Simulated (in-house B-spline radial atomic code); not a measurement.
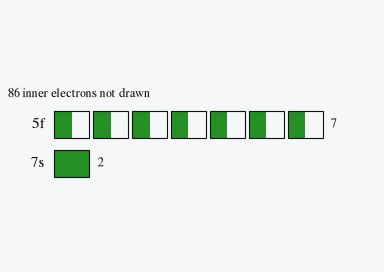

Fig. 1: The outer shells as the input fills them: a box for each of the 2l + 1 orbitals, shaded by the share of the shell that is filled, with the electron count at the right.

RPA and GW calculation, with input and output: Cm⁺

Cm⁺, configuration [Rn] 5f7 7s2. Level asked for: RPA, second-order and SOSEX correlation energies and G0W0 (contour deformation) on a scalar-relativistic (spin-free one-electron X2C) mean field, all electrons, B-spline basis (in-house B-spline radial atomic code).

**Input**
```
Z = 96
electrons = 95.0
configuration = [Rn] 5f7 7s2
hamiltonian = x2c
method = lda,vwn
lmax = 9
frozen_shells = 2
rms_radius = 5.815319278795736
spin_polarised = True
box_radius = 23.78
intervals = 69
```

Hardware: 1 thread of Intel Xeon (Granite Rapids), 64 GiB of memory available, shared host.

The run was one of a batch that the task file lists, launched with:
```bash
python <driver script> task.json out
```

The program writes its results to a structured record and prints no log; tables and figures of this report are taken from that record.

**Outcome**

| quantity | value |
| --- | --- |
| outcome | refused by the program |

**What went wrong**

The program refused the input; the driver noted: an empty level lies below or at an occupied one.

Cost: the run behind this lasted 0.3 s of wall time on one thread of Intel Xeon 6975P-C (Granite Rapids). The machine was shared with other jobs, which can slow a run.
